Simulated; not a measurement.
# In2SSe monolayer in a perpendicular field, part 2 of 4

Wanted: the out-of-plane response of the In2SSe monolayer. A positive field points along +c.

Plane-wave DFT, r2SCAN-D4, built-in PAW.

So far. Step 2 (Relaxing the slab): The lattice constant a goes from 4.017 to 3.944 Å.

### 3. Atoms held, field 0

A sawtooth potential applies the field, turning back in the middle of the vacuum. With the dipole correction the typed value is the field outside the slab. The induced dipole is small, so the SCF threshold is tight.

The cell differs from the one that the last finished run ended in (c 41.155 → 23.229 Å).

input.yaml

```yaml
crystal:
  lattice:
    - [3.9441026056, 0.0, 0.0]
    - [-1.9720513028, 3.4156930516, 0.0]
    - [0.0, 0.0, 23.2291240605]
  atoms:
    - { symbol: Se, position: [0.3333333333, 0.6666666667, 0.3874446568] }
    - { symbol: In, position: [0.0, 0.0, 0.4438385195] }
    - { symbol: In, position: [0.0, 0.0, 0.5639771218] }
    - { symbol: S, position: [0.3333333333, 0.6666666667, 0.6125553432] }
kpoints:
  mp_grid: { grid: [12, 12, 1] }
  band_path:
    path: [[0, 0, 0], [0.5, 0, 0], [0.33333333, 0.33333333, 0], [0, 0, 0]]
    npoints: 16
hamiltonian:
  xc: r2scan
  dispersion: d4
scf:
  occupations: { method: fermi_dirac, width: 0.05 }
  convergence: { dr2_threshold: 1.0e-10 }
efield:
  axis: 3
  dipole_correction: true
  ramp_position: 0.97
  ramp_width: 0.06
  amplitude: 0
output:
  dos: { projected: true, e_range: [-6, 5] }
  bader: true
  write_potential: true
  write_density: true
  volumetric_format: npy
  elf: true
```

Command:

```console
$ dft run input.yaml --threads 4 --pin off --max-ram 6144MiB --backend cpu --events-out ev --progress --plain --runs-dir out
```

Numbers of over 12 decimals in the logs are rounded to 6 here.

Output:

```text
[...]
Crystal: 4 atoms, lattice volume = 312.939 Å³
Basis set: ecut = 500 eV, 7927 PW (Γ), exchange–correlation on 120×120×720 points (64 copies of the dense FFT grid, shifted against one another)
Bands: 29, of which v1, the nominal top of the filled ones, is band 24 counted from 1 (23 counted from 0)
Symmetry: 6 space group operations
[...]
k-points: 19 of 144 (time reversal used)
[...]
SCF iter   1: F=—  HF=-17610.564304 eV  |F-HF|=—  |Δ(HF+E_count)|=         —  Δρ=3.52e-3  dr2=2.79e-2  dr2_τ=1.90e-2  ethr=1.77e-3  p=0.008 e·Å  D=4.57e-3 V/Å  ΔV_dip=-0.11 eV  dr2_dipole=1.11e-3  V_vac-E_F(+/−)=5.18/5.28 eV  ⟨swp⟩=8.5  Hψ=2962  notcnv=0
efield: sawtooth ramp at fractional position 0.9700 (set: `efield.ramp_position`, or a place that a band, a saddle search or an elastic batch's reference lends), width 0.0600; the density the first Hamiltonian is built on has a dipole p = 0.008 e·Å; the dipole correction subtracts the counter field D = 4.57e-3 V/Å, which shifts the + side's vacuum level by -0.11 eV against the − side's; the planar-averaged density in the ramp window peaks in size at 3.1e-6 e/Å³
[...]
SCF iter   2: F=—  HF=-17610.581756 eV  |F-HF|=—  |Δ(HF+E_count)|=   1.75e-2  Δρ=1.43e-3  dr2=5.83e-3  dr2_τ=1.47e-4  ethr=5.81e-5  p=-0.012 e·Å  D=-7.06e-3 V/Å  ΔV_dip=0.16 eV  dr2_dipole=3.85e-4  V_vac-E_F(+/−)=5.35/5.19 eV  ⟨swp⟩=2.7  Hψ=1169  notcnv=0  defer=17
[...]
SCF iter  10: F=-17610.582646 eV  HF=-17610.582646 eV  |F-HF|=2.18e-11  |Δ(HF+E_count)|=   2.28e-9  Δρ=8.52e-8  dr2=3.88e-11  dr2_τ=1.84e-12  ethr=1.00e-12  p=-0.013 e·Å  D=-7.46e-3 V/Å  ΔV_dip=0.17 eV  dr2_dipole=1.95e-12  V_vac-E_F(+/−)=5.37/5.20 eV  ⟨swp⟩=9.9  Hψ=1817  notcnv=0
SCF 1 converged in 10 iterations: F = -17610.582646 eV  dr2 = 3.88e-11
[...]
NSCF: frozen V_eff on 49 k-points
efield: sawtooth ramp at fractional position 0.9700 (kept from the solve that this one continues, or follows in the run), width 0.0600; the density the first Hamiltonian is built on has a dipole p = -0.013 e·Å; the dipole correction subtracts the counter field D = -7.46e-3 V/Å, which shifts the + side's vacuum level by +0.17 eV against the − side's; the planar-averaged density in the ramp window peaks in size at 7.8e-7 e/Å³
[...]
SCF converged after 10 iterations
Free energy (F): -17610.582646 eV
[...]
Internal energy: -17610.582646 eV  (E = F + TS)
E sigma→0 (E₀):  -17610.582646 eV
Fermi energy:    -0.900734 eV
Dipole field:    D = -0.007457 V/Å  (p = -0.012896 e·Å, saw-weighted, corrected)
Work function:   Φ+ = 5.3731 eV   Φ− = 5.1999 eV
Levels:          The Fermi level and band energies are counted from a zero that moves with the ramp; work functions are not
[...]
--- Band table (eV; the first three rows and the last of 19) ---
  k-point 0: bands = [... 20 lower, -3.0856, -2.3100, -2.3100, -2.1149, 0.0756, 1.5406, 3.6364, 3.6364, ... 1 higher]
  k-point 1: bands = [... 20 lower, -3.1613, -2.7364, -2.3989, -2.0678, 0.4037, 1.9047, 3.2230, 3.7107, ... 1 higher]
  k-point 2: bands = [... 20 lower, -3.4994, -3.3578, -2.6257, -2.0396, 0.9563, 2.0855, 3.0054, 3.8584, ... 1 higher]
  k-point 18: bands = [... 20 lower, -4.9940, -3.9210, -3.4448, -3.0786, 0.8577, 1.7333, 2.5138, 3.6095, ... 1 higher]
--- Bader charges: 4 sites ---
  site symbol  charge [e]  shift [e]
     0     Se     -0.7632     0.0021
     1     In      0.7561     0.0021
     2     In      0.9123     0.0021
     3      S     -0.9052     0.0021
  estimated error of the sums over rays = 2.1e-4 e
```

The job ended after 17 s (4 threads of Intel Xeon 6975P-C (Granite Rapids), shared host; peak memory 1.3 GiB).

This step gave:

```yaml
dipole_along_the_normal: -0.01290 e·Å
gap_along_the_path: 2.113 eV
smallest_direct_gap_along_the_path: 2.190 eV
step_between_the_vacuum_levels: 0.1732 eV
ionisation_energy_upper_face: 6.510 eV
electron_affinity_upper_face: 4.397 eV
ionisation_energy_lower_face: 6.337 eV
gap_the_smaller_of_path_and_mesh: 2.113 eV
```

Running mean over a fixed 2.7 Å (it still follows the layers) of the planar mean; the ramp of the sawtooth is left out. The electron's electrostatic potential energy less the Fermi level by z:

```csv
z (Å),electron's electrostatic potential energy less the Fermi level (eV)
3,5.20
4,5.20
5,5.20
6,5.17
7,4.48
8,1.68
9,-2.76
10,-4.81
11,-2.99
12,-2.56
13,-4.76
14,-4.60
15,0.0803
16,4.25
17,5.32
18,5.37
19,5.37
20,5.37
```

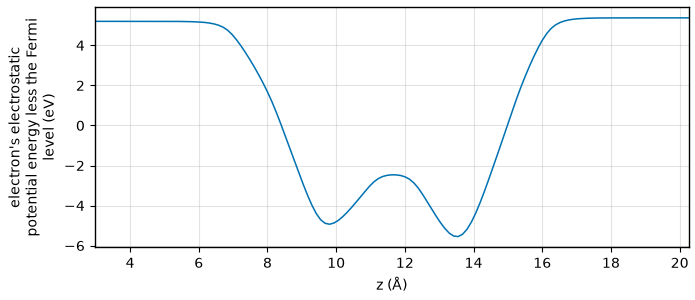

Electron's electrostatic potential energy less the Fermi level, plotted against z.

The density of states has structure finer than the step of the table below, so its rows give means over 0.5 eV, whole bins alone (the curve runs from -6 to 2.96 eV). Peaks (eV: height): -3.90: 6.99, -3.19: 5.72, -2.99: 7.24, -2.64: 7.71, -1.15: 11.7, 1.86: 6.16, 2.16: 5.21.

The density of states by energy, zero at the Fermi level of the run, which the smearing sets inside the gap; means over each step:

```csv
energy (eV),density of states (states/eV a cell)
-5.5,0.906
-5.0,0.582
-4.5,0.891
-4.0,3.19
-3.5,2.46
-3.0,4.93
-2.5,3.85
-2.0,2.43
-1.5,1.85
-1.0,1.18
-0.5,0
0.0,0
0.5,0
1.0,0.0581
1.5,0.930
2.0,3.75
2.5,2.50
```

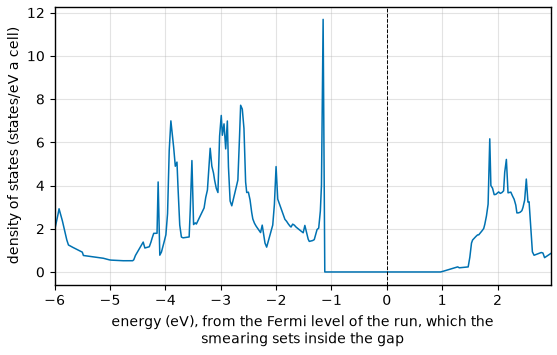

Density of states, plotted against energy.

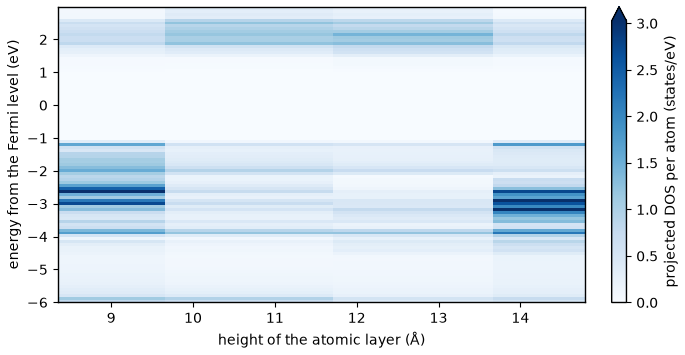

Projected DOS per atom over height of the atomic layer and energy from the Fermi level. Layers: Se In In S from below.

The electronic bands at the labelled points (eV, zero at the Fermi level of the run, which the smearing sets inside the gap):

```csv
point,band 21,band 22,band 23,band 24,band 25,band 26,band 27,band 28
Γ,-2.18,-1.41,-1.41,-1.21,0.98,2.44,4.54,4.54
M,-3.15,-2.80,-2.49,-2.05,1.48,1.83,3.57,4.05
K,-4.09,-3.02,-2.54,-2.18,1.76,2.63,3.41,4.51
Γ,-2.18,-1.41,-1.41,-1.21,0.98,2.44,4.54,4.54
```

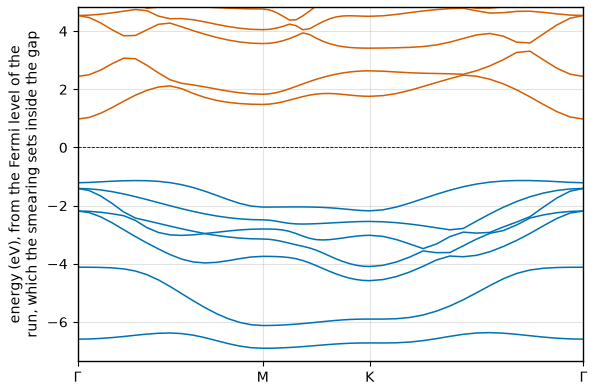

Electronic bands along the path; lines of filled and empty bands in two colours.

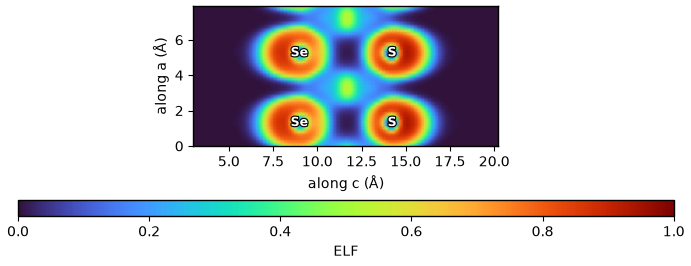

ELF in the ca plane at fractional y = 0.667, with atoms of Se and S within 0.2 Å of it. It is the smooth field of the valence electrons, not physical close to the nuclei. The far vacuum is left out of the map.

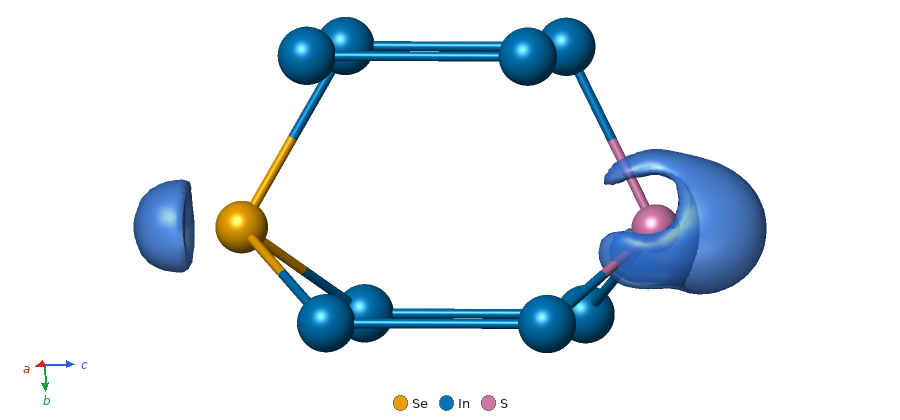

Surface of ELF = 0.85.

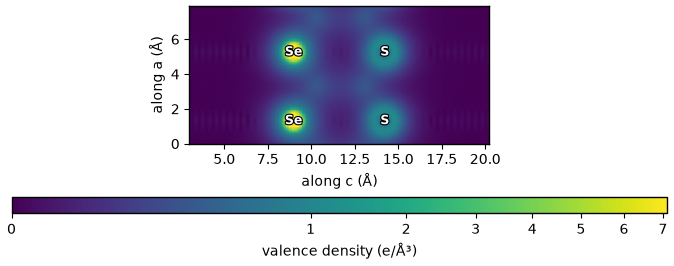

Valence density in the ca plane at fractional y = 0.667, with atoms of Se and S within 0.2 Å of it. It is the smooth field of the valence electrons, not physical close to the nuclei. The colour scale is stretched toward low values. The far vacuum is left out of the map.

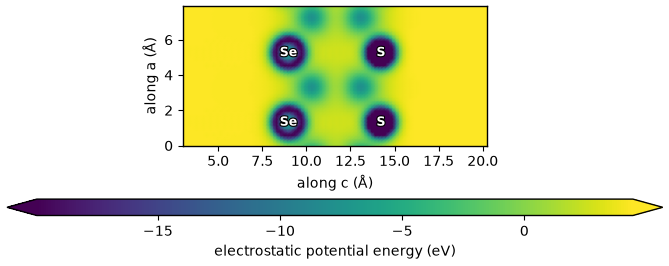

Electrostatic potential energy in the ca plane at fractional y = 0.667, with atoms of Se and S within 0.2 Å of it. With pseudopotentials it is smooth inside the atoms' cores, unlike the true potential. The far vacuum is left out of the map.

The gap is 2.11 eV, with the valence edge 6.51 eV and the conduction edge 4.40 eV under the upper vacuum level.

### 4. Atoms held, field 0.03 V/Å

input.yaml, as its differences from that of step 3:

```diff
@@ -26,6 +26,4 @@
   ramp_width: 0.06
-  amplitude: 0
+  amplitude: 0.03
 output:
-  dos: { projected: true, e_range: [-6, 5] }
-  bader: true
   write_potential: true
@@ -33,2 +31 @@
   volumetric_format: npy
-  elf: true
```

Output:

```text
[...]
Crystal: 4 atoms, lattice volume = 312.939 Å³
Basis set: ecut = 500 eV, 7927 PW (Γ), exchange–correlation on 120×120×720 points (64 copies of the dense FFT grid, shifted against one another)
Bands: 29, of which v1, the nominal top of the filled ones, is band 24 counted from 1 (23 counted from 0)
Symmetry: 6 space group operations
[...]
k-point 0: bands = [... 20 lower, -3.0804, -2.3176, -2.3176, -2.1156, 0.0749, 1.5377, 3.6360, 3.6360, ... 1 higher]
  k-point 1: bands = [... 20 lower, -3.1561, -2.7444, -2.4065, -2.0685, 0.4033, 1.9018, 3.2221, 3.7102, ... 1 higher]
  k-point 2: bands = [... 20 lower, -3.5069, -3.3527, -2.6332, -2.0407, 0.9560, 2.0832, 3.0038, 3.8576, ... 1 higher]
  k-point 18: bands = [... 20 lower, -4.9998, -3.9193, -3.4486, -3.0800, 0.8558, 1.7317, 2.5118, 3.6083, ... 1 higher]
[key lines of the parts left out:]
SCF converged after 10 iterations
Free energy (F): -17610.582490 eV
Fermi energy:    -0.901618 eV
Dipole field:    D = 0.001444 V/Å  (p = 0.002497 e·Å, saw-weighted, corrected)
```

Run time: 11 s. Hardware: 4 threads; peak memory 1.3 GiB.

The dipole is 0.00250 e·Å, 0.0154 e·Å from its value without field, and the gap 2.114 eV.

### 5. Single point, field -0.03 V/Å

input.yaml, as its differences from that of step 4:

```diff
@@ -26,3 +26,3 @@
   ramp_width: 0.06
-  amplitude: 0.03
+  amplitude: -0.03
 output:
```

Output:

```text
[...]
Crystal: 4 atoms, lattice volume = 312.939 Å³
Basis set: ecut = 500 eV, 7927 PW (Γ), exchange–correlation on 120×120×720 points (64 copies of the dense FFT grid, shifted against one another)
Bands: 29, of which v1, the nominal top of the filled ones, is band 24 counted from 1 (23 counted from 0)
Symmetry: 6 space group operations
[...]
k-point 0: bands = [... 20 lower, -3.0909, -2.3025, -2.3025, -2.1143, 0.0762, 1.5435, 3.6367, 3.6367, ... 1 higher]
  k-point 1: bands = [... 20 lower, -3.1666, -2.7285, -2.3914, -2.0672, 0.4041, 1.9077, 3.2236, 3.7111, ... 1 higher]
  k-point 2: bands = [... 20 lower, -3.4919, -3.3630, -2.6183, -2.0387, 0.9565, 2.0876, 3.0068, 3.8592, ... 1 higher]
  k-point 18: bands = [... 20 lower, -4.9883, -3.9229, -3.4408, -3.0772, 0.8595, 1.7348, 2.5157, 3.6107, ... 1 higher]
[key lines of the parts left out:]
SCF converged after 11 iterations
Free energy (F): -17610.583264 eV
Fermi energy:    -0.899938 eV
Dipole field:    D = -0.016356 V/Å  (p = -0.028286 e·Å, saw-weighted, corrected)
```

It took 10 s on 4 threads; peak memory 1.3 GiB; 40 s of CPU time.

The dipole is -0.0283 e·Å, -0.0154 e·Å from its value without field, and the gap 2.113 eV.

### 6. Single point, field 0.15 V/Å

input.yaml, as its differences from that of step 5:

```diff
@@ -26,3 +26,3 @@
   ramp_width: 0.06
-  amplitude: -0.03
+  amplitude: 0.15
 output:
```

Output:

```text
[...]
Crystal: 4 atoms, lattice volume = 312.939 Å³
Basis set: ecut = 500 eV, 7927 PW (Γ), exchange–correlation on 120×120×720 points (64 copies of the dense FFT grid, shifted against one another)
Bands: 29, of which v1, the nominal top of the filled ones, is band 24 counted from 1 (23 counted from 0)
Symmetry: 6 space group operations
[...]
k-point 0: bands = [... 20 lower, -3.0604, -2.3487, -2.3487, -2.1192, 0.0709, 1.5255, 3.6332, 3.6332, ... 1 higher]
  k-point 1: bands = [... 20 lower, -3.1362, -2.7771, -2.4375, -2.0723, 0.4004, 1.8893, 3.2159, 3.7071, ... 1 higher]
  k-point 2: bands = [... 20 lower, -3.5374, -3.3330, -2.6639, -2.0455, 0.9536, 2.0733, 2.9961, 3.8532, ... 1 higher]
  k-point 18: bands = [... 20 lower, -5.0229, -3.9160, -3.4623, -3.0865, 0.8471, 1.7246, 2.5029, 3.6024, ... 1 higher]
[key lines of the parts left out:]
SCF converged after 10 iterations
Free energy (F): -17610.586485 eV
Fermi energy:    -0.906056 eV
Dipole field:    D = 0.037059 V/Å  (p = 0.064090 e·Å, saw-weighted, corrected)
```

Run time: 11 s. Hardware: 4 threads; peak memory 1.3 GiB.

The dipole is 0.0641 e·Å, 0.0770 e·Å from its value without field, and the gap 2.115 eV.

### 7. Atoms held, field 0.25 V/Å

input.yaml, as its differences from that of step 6:

```diff
@@ -26,3 +26,3 @@
   ramp_width: 0.06
-  amplitude: 0.15
+  amplitude: 0.25
 output:
```

Output:

```text
[...]
Crystal: 4 atoms, lattice volume = 312.939 Å³
Basis set: ecut = 500 eV, 7927 PW (Γ), exchange–correlation on 120×120×720 points (64 copies of the dense FFT grid, shifted against one another)
Bands: 29, of which v1, the nominal top of the filled ones, is band 24 counted from 1 (23 counted from 0)
Symmetry: 6 space group operations
[...]
k-point 0: bands = [... 20 lower, -3.0446, -2.3755, -2.3755, -2.1234, 0.0661, 1.5147, 3.3457, 3.6296, ... 1 higher]
  k-point 1: bands = [... 20 lower, -3.1205, -2.8053, -2.4642, -2.0764, 0.3965, 1.8781, 3.2027, 3.4460, ... 1 higher]
  k-point 2: bands = [... 20 lower, -3.5634, -3.3175, -2.6904, -2.0504, 0.9501, 2.0637, 2.9871, 3.6697, ... 1 higher]
  k-point 18: bands = [... 20 lower, -5.0418, -3.9172, -3.4715, -3.0928, 0.8387, 1.7176, 2.4942, 3.5963, ... 1 higher]
[key lines of the parts left out:]
SCF converged after 11 iterations
Free energy (F): -17610.595462 eV
Fermi energy:    -0.910877 eV
Dipole field:    D = 0.066757 V/Å  (p = 0.115450 e·Å, saw-weighted, corrected)
```

Elapsed: 11 s, on 4 threads; peak memory 1.3 GiB; 42 s of CPU time.

The dipole is 0.115 e·Å, 0.128 e·Å from its value without field, and the gap 2.115 eV.

### 8. Single point, field -0.25 V/Å

input.yaml, as its differences from that of step 7:

```diff
@@ -26,4 +26,6 @@
   ramp_width: 0.06
-  amplitude: 0.25
+  amplitude: -0.25
 output:
+  dos: { projected: true, e_range: [-6, 5] }
+  bader: true
   write_potential: true
@@ -31 +33,2 @@
   volumetric_format: npy
+  elf: true
```

Output:

```text
[...]
Crystal: 4 atoms, lattice volume = 312.939 Å³
Basis set: ecut = 500 eV, 7927 PW (Γ), exchange–correlation on 120×120×720 points (64 copies of the dense FFT grid, shifted against one another)
Bands: 29, of which v1, the nominal top of the filled ones, is band 24 counted from 1 (23 counted from 0)
Symmetry: 6 space group operations
[...]
k-point 2: bands = [... 20 lower, -3.4390, -3.4034, -2.5660, -2.0337, 0.9543, 2.0999, 3.0125, 3.8293, ... 1 higher]
  k-point 18: bands = [... 20 lower, -4.9463, -3.9452, -3.4080, -3.0696, 0.8702, 1.7429, 2.5267, 3.6164, ... 1 higher]
--- Bader charges: 4 sites ---
  site symbol  charge [e]  shift [e]
     0     Se     -0.7467     0.0021
     1     In      0.7606     0.0021
     2     In      0.9058     0.0020
     3      S     -0.9197     0.0020
  estimated error of the sums over rays = 2.2e-4 e
[key lines of the parts left out:]
SCF converged after 11 iterations
Free energy (F): -17610.601903 eV
Fermi energy:    -0.896823 eV
Dipole field:    D = -0.081624 V/Å  (p = -0.141162 e·Å, saw-weighted, corrected)
```

The job ended after 17 s (4 threads; peak memory 1.3 GiB).

The dipole is -0.141 e·Å, -0.128 e·Å from its value without field, and the gap 2.109 eV.

(Part 2 of 4 ends here.)

[Logs are printed without paths, hosts, clocks, repeated set-up lines and the standing remarks that a program may print on its own settings, such as how far it seeks lower states.]

[Hosts, paths, dates, database ids (printed as entryN), source tags and the programs' standing remarks are cut or masked in the printed files.]

[Maps of the electrostatic potential energy from the program leave out the sawtooth potential of an applied field or a dipole correction, so their vacuum need not be flat; planar profiles and work functions include it.]
